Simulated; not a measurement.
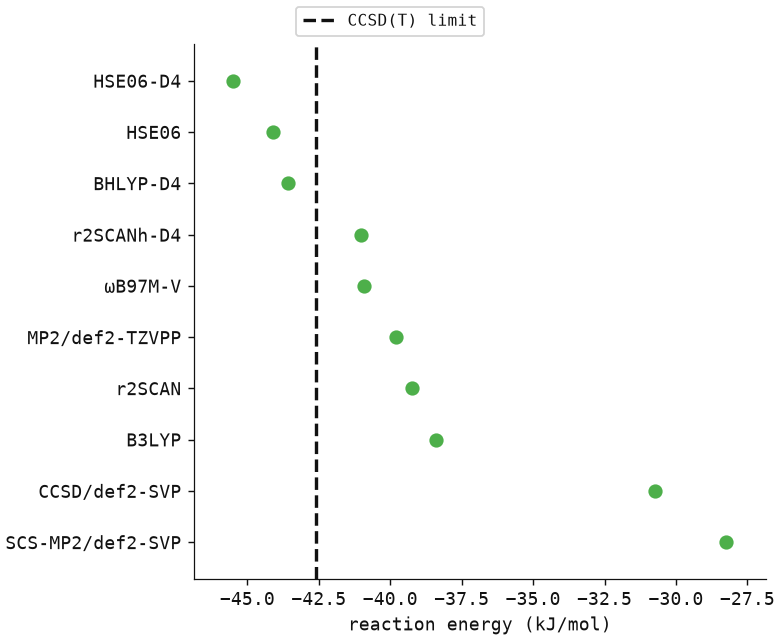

Electronic reaction energy of GeH₃OI ([OH][GeH2][I]) + HCl (Cl) → GeH₂ICl ([Cl][GeH2][I]) + H₂O (O) (SMILES in brackets) at several levels (functionals in def2-TZVPP unless a basis is named), isolated molecules at PBE0-D4 triple-zeta geometries, minima by their frequencies, no zero-point or thermal terms. The line is frozen-core CCSD(T) at the basis limit (MP2 extrapolated from triple and quadruple zeta, plus CCSD(T) less MP2 in a smaller set). No dispersion term is added to HSE06, r2SCAN and B3LYP. The distance of MP2/def2-TZVPP, CCSD/def2-SVP and SCS-MP2/def2-SVP to the limit includes basis error. Core potentials past Kr. The limit lies 5.8 kJ/mol from CCSD(T)/def2-TZVPP, so the line itself is uncertain by a part of that.

> What range do the values span, the line included?

From −45.5 kJ/mol (HSE06-D4) to −28.2 kJ/mol (SCS-MP2/def2-SVP).

> What do zero-point energy and temperature add?

Zero-point change 6.0 kJ/mol; at 298.15 K and 1 bar the CCSD(T) limit plus thermal terms gives an enthalpy of reaction of −36.1 and a free energy of −37.5 kJ/mol (harmonic PBE0-D4 modes, ideal gas).

Note: no scalar relativity up to krypton; outer-core shells are correlated without core-valence functions, which makes the correlated values less sure; spin-orbit coupling is left out, and with I it can shift these values.
